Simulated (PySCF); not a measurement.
**Run report: C3H9Ga, geometry relaxation**

C3H9Ga, SMILES [CH3][Ga]([CH3])[CH3], computed with PBE0-D3(BJ)/def2-SVP geometry optimisation, gas phase (PySCF 2.14.0).

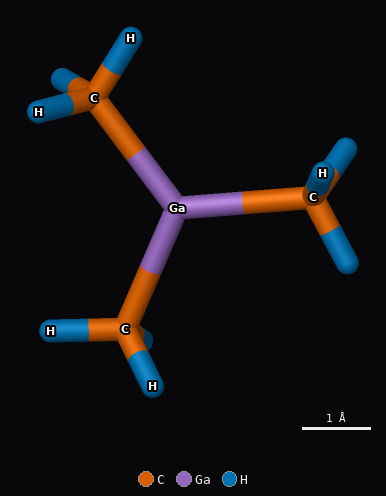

Fig. 1: The structure as given in the input (stick view, seen at a tilt). Sticks mark near contacts.

## Summary

- outcome: converged
- total energy: −2043.861798 hartree
- dipole moment: 0.03 D
- point group: C1
- hardware: 1 CPU thread, shared host
- wall time: 61 s
- peak memory: 0.56 GiB

## The input
```
{"job": {"xc": "PBE0", "basis": "def2-SVP", "d3": "d3bj", "grid": 2, "kind": "geom"}, "charge": 0, "multiplicity": 1}
C     -0.989878     1.473850    -1.015803
Ga    -0.003166     0.001886     0.007431
C     -0.928261    -1.786151     0.372426
C      1.915080     0.312939     0.648178
H     -1.012109     1.256116    -2.087834
H     -2.028181     1.559933    -0.682829
H     -0.507981     2.446677    -0.885842
H     -0.932217    -2.015186     1.442080
H     -1.964467    -1.782385     0.023680
H     -0.408045    -2.607407    -0.129009
H      1.969702     1.178068     1.315599
H      2.582351     0.515879    -0.194609
H      2.307172    -0.554220     1.186531
```

The first line tells a small driver script what to run in PySCF; the rest is the geometry in Å.

Run as:
```bash
OMP_NUM_THREADS=1 python <driver script> task.json out
```

## Log
```
step   0  E = -2043.85750347  max force = 0.018445
step   1  E = -2043.86038431  max force = 0.007443
step   2  E = -2043.86131293  max force = 0.003714
step   3  E = -2043.86179513  max force = 0.000365
step   4  E = -2043.86179844  max force = 0.000161
optimisation converged
```

## Trajectory as extended XYZ (Å, eV, eV/Å), 5 frames, from step=0 to step=4
```
13
Properties=species:S:1:pos:R:3:forces:R:3 step=0 energy=-55616.19550
C    -0.9899    1.4739   -1.0158    0.5198  -0.6362   0.6089
Ga   -0.0032    0.0019    0.0074    0.0197  -0.0153  -0.0451
C    -0.9283   -1.7861    0.3724    0.3389   0.9380  -0.2151
C     1.9151    0.3129    0.6482   -0.9485  -0.2691  -0.2531
H    -1.0121    1.2561   -2.0878    0.0296  -0.1455  -0.2715
H    -2.0282    1.5599   -0.6828   -0.2502  -0.0539   0.1062
H    -0.5080    2.4467   -0.8858    0.1561   0.1932   0.0446
H    -0.9322   -2.0152    1.4421    0.0633  -0.0039   0.2874
H    -1.9645   -1.7824    0.0237   -0.2222   0.0487  -0.0967
H    -0.4081   -2.6074   -0.1290    0.2136  -0.1642  -0.1448
H     1.9697    1.1781    1.3156   -0.0608   0.2489   0.1412
H     2.5823    0.5159   -0.1946    0.1019   0.0731  -0.2718
H     2.3072   -0.5542    1.1865    0.0389  -0.2137   0.1099
13
Properties=species:S:1:pos:R:3:forces:R:3 step=1 energy=-55616.27389
C    -0.3222    1.7472   -0.8381   -0.3827   0.0687  -0.1840
Ga   -0.0112    0.0018    0.0076    0.0096  -0.0062   0.0115
C    -1.4114   -1.3758   -0.0034    0.0920  -0.3556   0.1709
C     1.7226   -0.3687    0.8538    0.2777   0.2997  -0.0110
H    -0.2874    1.6167   -1.9364    0.0141   0.0244   0.0659
H    -1.3611    2.0478   -0.6060    0.1076   0.0662  -0.0575
H     0.3479    2.5772   -0.5777    0.1101  -0.0725   0.0840
H    -1.5618   -1.7041    1.0426   -0.0475  -0.0047  -0.0976
H    -2.3907   -1.1276   -0.4322    0.0155   0.1467  -0.0517
H    -1.0143   -2.2607   -0.5360   -0.0764   0.0443   0.0311
H     1.9045    0.4219    1.6061    0.0318  -0.0925  -0.0280
H     2.5078   -0.2315    0.0863   -0.0180  -0.0391   0.0886
H     1.8774   -1.3436    1.3336   -0.1337  -0.0794  -0.0221
13
Properties=species:S:1:pos:R:3:forces:R:3 step=2 energy=-55616.29916
C    -0.3397    1.7512   -0.8463   -0.1910  -0.0271  -0.0558
Ga   -0.0105    0.0019    0.0095    0.0026   0.0046   0.0018
C    -1.4091   -1.3915    0.0031    0.0963  -0.1423   0.0935
C     1.7375   -0.3568    0.8556    0.0852   0.1731  -0.0363
H    -0.2987    1.6264   -1.9430    0.0238   0.0042   0.0101
H    -1.3687    2.0768   -0.6178    0.0326   0.0396  -0.0115
H     0.3525    2.5603   -0.5742    0.0663  -0.0545   0.0473
H    -1.5802   -1.7231    1.0421   -0.0344   0.0005  -0.0232
H    -2.3770   -1.1131   -0.4360    0.0252   0.0915  -0.0279
H    -1.0273   -2.2775   -0.5338   -0.0299   0.0101  -0.0079
H     1.9283    0.4192    1.6174    0.0097  -0.0355   0.0101
H     2.5304   -0.2316    0.0974    0.0031  -0.0282   0.0221
H     1.8628   -1.3418    1.3260   -0.0897  -0.0359  -0.0223
13
Properties=species:S:1:pos:R:3:forces:R:3 step=3 energy=-55616.31228
C    -0.3614    1.7450   -0.8511    0.0071  -0.0128   0.0155
Ga   -0.0112    0.0031    0.0117   -0.0062   0.0004  -0.0016
C    -1.3953   -1.4059    0.0138    0.0100   0.0138   0.0015
C     1.7445   -0.3352    0.8506   -0.0122   0.0006  -0.0060
H    -0.3081    1.6262   -1.9468    0.0099   0.0017  -0.0164
H    -1.3764    2.1067   -0.6243   -0.0119   0.0108   0.0095
H     0.3651    2.5188   -0.5617   -0.0037   0.0032  -0.0096
H    -1.5969   -1.7396    1.0449   -0.0127   0.0012   0.0142
H    -2.3433   -1.0823   -0.4403   -0.0005  -0.0089   0.0012
H    -1.0331   -2.2923   -0.5328    0.0012  -0.0087  -0.0165
H     1.9454    0.4192    1.6289   -0.0004   0.0026   0.0188
H     2.5477   -0.2292    0.1027    0.0121  -0.0088  -0.0108
H     1.8231   -1.3338    1.3046    0.0074   0.0048   0.0004
13
Properties=species:S:1:pos:R:3:forces:R:3 step=4 energy=-55616.31237
C    -0.3616    1.7453   -0.8512   -0.0027  -0.0080   0.0032
Ga   -0.0116    0.0033    0.0119   -0.0009  -0.0001   0.0006
C    -1.3954   -1.4064    0.0142    0.0083   0.0017   0.0040
C     1.7448   -0.3349    0.8506   -0.0040   0.0072  -0.0058
H    -0.3081    1.6265   -1.9474    0.0018   0.0008  -0.0007
H    -1.3764    2.1086   -0.6234    0.0012   0.0024   0.0014
H     0.3652    2.5193   -0.5634    0.0007   0.0027  -0.0031
H    -1.5986   -1.7397    1.0455   -0.0037   0.0014  -0.0006
H    -2.3434   -1.0840   -0.4406   -0.0024  -0.0025  -0.0012
H    -1.0329   -2.2928   -0.5333   -0.0007   0.0010  -0.0023
H     1.9456    0.4185    1.6305   -0.0008  -0.0025   0.0030
H     2.5485   -0.2296    0.1025    0.0005  -0.0026   0.0004
H     1.8241   -1.3335    1.3042    0.0026  -0.0015   0.0012
```

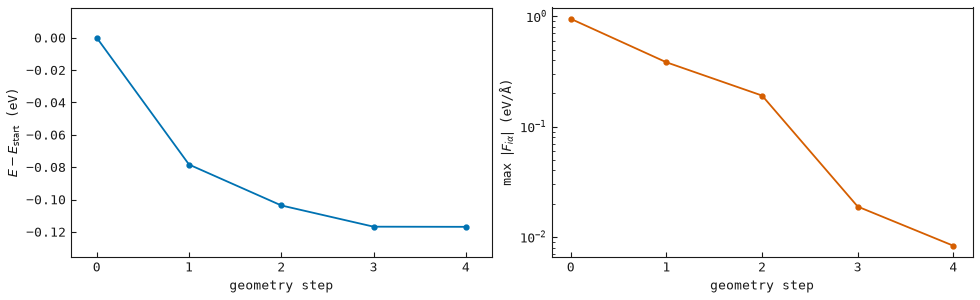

Fig. 2: Progress of the relaxation, step by step (steps are counted from 0).

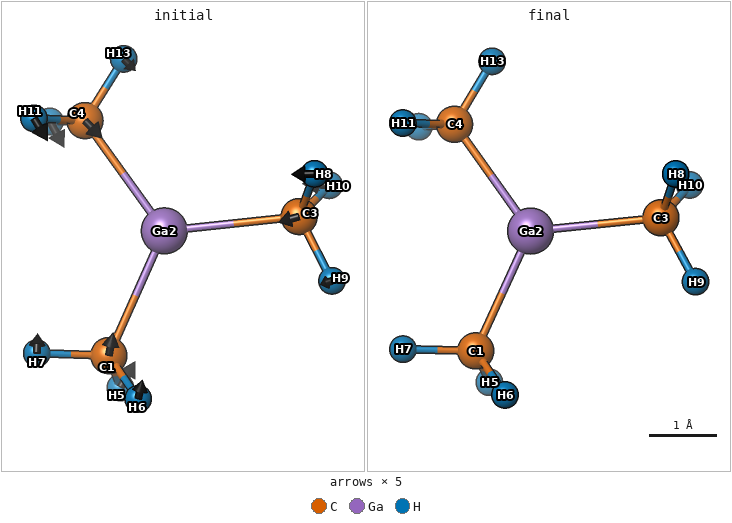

Fig. 3: Before (left) and after (right) the relaxation, at one scale (ball-and-stick view, seen at a tilt). The black arrows give the displacements, magnified 5 times. Over 4 geometry steps the energy falls by 0.117 eV. The largest force component goes from 0.95 to 0.0083 eV/Å. The atom that moves furthest after the best rigid fit is H5 (0.092 Å). Largest moves by element: H 0.092 Å, C 0.077 Å, Ga 0.009 Å. Among the contacts that change: C1–Ga2 2.046 → 1.975 Å, C1–H5 1.094 → 1.104 Å. (Atoms are counted from 1 in the order of the input.)

Hardware: one thread of Arm Neoverse N1. The machine was shared with other jobs.
